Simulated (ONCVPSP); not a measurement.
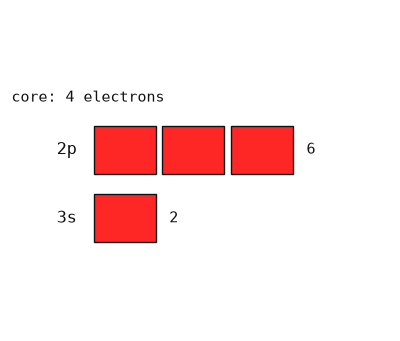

**Figure 1.** The valence shells of the reference configuration: a box for each of the 2l + 1 orbitals, shaded by the share of the shell that is filled, with the electron count at the right.

## Pseudopotential generation for Mg

- system: magnesium (Mg, Z = 12), core [He] 2s2, reference valence 2p6 3s2, valence charge 8.
- method: ONCV potential, LDA (Perdew-Zunger), scalar-relativistic, made with ONCVPSP 4.0.1

**The input**
```
# ATOM AND REFERENCE CONFIGURATION
# atsym  z   nc   nv     iexc    psfile
  Mg 12.00    2    2        3      upf
#
#   n    l    f
    1    0    2.00
    2    0    2.00
    2    1    6.00
    3    0    2.00
#
# PSEUDOPOTENTIAL AND OPTIMIZATION
# lmax
    2
#
#   l,   rc,      ep,       ncon, nbas, qcut
    0    1.75    0.00    5    9    3.50
    1    0.75    0.00    4    7   22.70
    2    1.70    0.22    4    7    5.30
#
# LOCAL POTENTIAL
# lloc, lpopt,  rc(5),   dvloc0
    4    5    0.55    0.00
#
# VANDERBILT-KLEINMAN-BYLANDER PROJECTORs
# l, nproj, debl
    0    2    1.70
    1    2    3.60
    2    2    2.50
#
# MODEL CORE CHARGE
# icmod, fcfact, rcfact
    0    0.00    0.00
#
# LOG DERIVATIVE ANALYSIS
# epsh1, epsh2, depsh
   -3.00    5.00    0.02
#
# OUTPUT GRID
# rlmax, drl
    6.00    0.01
#
# TEST CONFIGURATIONS
# ncnf
    4
# nvcnf
#   n    l    f
    2
    2    1    6.00
    3    0    1.00
#
    2
    2    1    6.00
    3    0    0.00
#
    2
    2    1    6.00
    3    0    1.50
#
    3
    2    1    6.00
    3    0    1.00
    3    1    1.00
#
```

Command:
```bash
oncvpsp.x < Mg.dat > Mg.out
```

**Log (extracts)**
```
ONCVPSP  (Optimized Norm-Conservinng Vanderbilt PSeudopotential)
scalar-relativistic version 4.0.1

#   n    l    f        energy (Ha)
    1    0    2.00    -4.6062692E+01
    2    0    2.00    -2.9136483E+00
    2    1    6.00    -1.7167267E+00
    3    0    2.00    -1.7593428E-01

Reference configufation results
  iterations    25
  all-electron total energy (Ha)   -1.99453654D+02

Begin loop to  construct optimized pseudo wave functions
and semi-local pseudopoentials for all angular momenta

   Wellstate for l =  0  n =  4
     eigenvalue =   1.5241
     asymptotic potential =   2.0241
     half-point radius =  3.0634

Calculating optimized projector #   1

 for l=   0

    Fraction of norm inside rc  0.109675
    Optimizing pswf for qcut=   3.51 a_B^-1,  ecut=   6.16 Ha

optimize: ERROR ps0norm > uunorm, code will stop
```

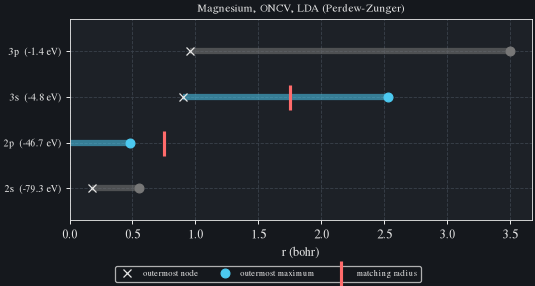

**Figure 2.** Outer shells of the all-electron reference atom: each bar runs from the outermost node (or the nucleus) to the outermost maximum of u(r); the tick is the radius chosen for the pseudo-wave. Shells without a tick have no pseudo-wave of their own. Levels, nodes and maxima are from ld1.x, scalar-relativistic.

- Radii against the shells: 2p: 0.75 bohr, outside the maximum; 3s: 1.75 bohr, between node and maximum.

**Outcome**

```
quantity                      value
 outcome        ended with an error
hardware  1 CPU thread, shared host
```

**What went wrong**

The generator stopped with the message “optimize: ERROR ps0norm > uunorm, code will stop”. In words: the continuity conditions at rc already need more norm inside rc than the all-electron wave has, so norm conservation cannot be met. It was at work on the s channel when it stopped.

Time and hardware: the ONCVPSP run behind this lasted 0.43 s of wall time on one thread (processor not recorded).
